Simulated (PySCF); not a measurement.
The calculation's input:

```
{"job": {"kind": "uv", "xc": "CAM-B3LYP", "basis": "def2-SVPD", "ip": false, "nstates": 15}, "charge": 0, "multiplicity": 1}
Ti    -0.003624     0.000814    -0.002002
S     -0.138662    -0.027457     2.569162
C     -1.321776    -1.381290     2.729112
C     -1.215266     1.406542     2.770223
H     -2.136288    -1.228010     2.008267
H     -1.690027    -1.433809     3.762610
H     -0.778350    -2.297850     2.467462
H     -2.040722     1.336613     2.048734
H     -1.579268     1.458875     3.805632
H     -0.605390     2.287244     2.531860
S      0.122913    -0.000704    -2.578063
C      1.235645    -1.411566    -2.752321
C      1.272795     1.379870    -2.753630
H      2.055761    -1.308230    -2.028882
H      1.603135    -1.471013    -3.785680
H      0.646161    -2.302822    -2.502664
H      2.090411     1.255141    -2.030780
H      1.641062     1.430295    -3.787241
H      0.707422     2.286784    -2.503214
F      1.798529    -0.009014    -0.058602
F     -1.804725     0.018130     0.017536
F      0.011727     1.797234     0.036015
F     -0.014182    -1.796127     0.014715
```

Run with:

```sh
OMP_NUM_THREADS=2 python probes_run.py task.json out
```

Geometry: PBE0-D3(BJ)/def2-SVP.

The calculation used CAM-B3LYP/def2-SVPD, SCF density, gas phase (PySCF).

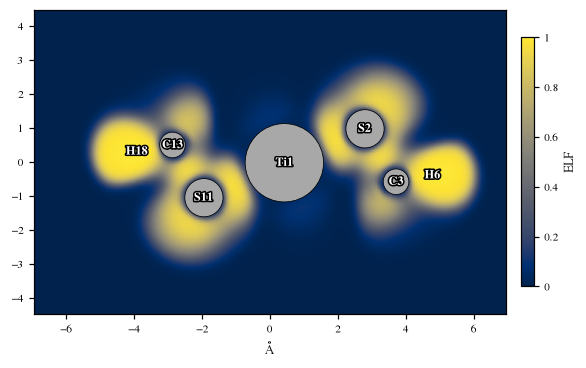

C4H12F4S2Ti (trans-Ti(SMe2)2F4). ELF on the plane of atoms Ti1, S2 and C3. Grey discs cover the atomic cores.

> Read the bonding off the picture.

- The section cuts through Ti, S, C and H sites.
- C–S (1.81 Å): the ELF peaks at about 0.95 between the atoms; a covalent bond.
- Ti–S (2.57 Å): the ELF peaks at about 0.95 in the valence shell of S, 0.9 Å from its nucleus, and is about 0.65 at the midpoint.
- C–H (1.10 Å): the ELF climbs to about 1 towards the hydrogen, as it does in any bond to H: an ordinary covalent bond to hydrogen.

Timing: the TDDFT CAM-B3LYP/def2-SVPD run behind this (23 atoms in its input) needed 6.1 min of wall time on 2 threads of Intel Xeon Platinum 8259CL, with a peak memory of 3.2 GiB. The host was shared, so the time is rough.
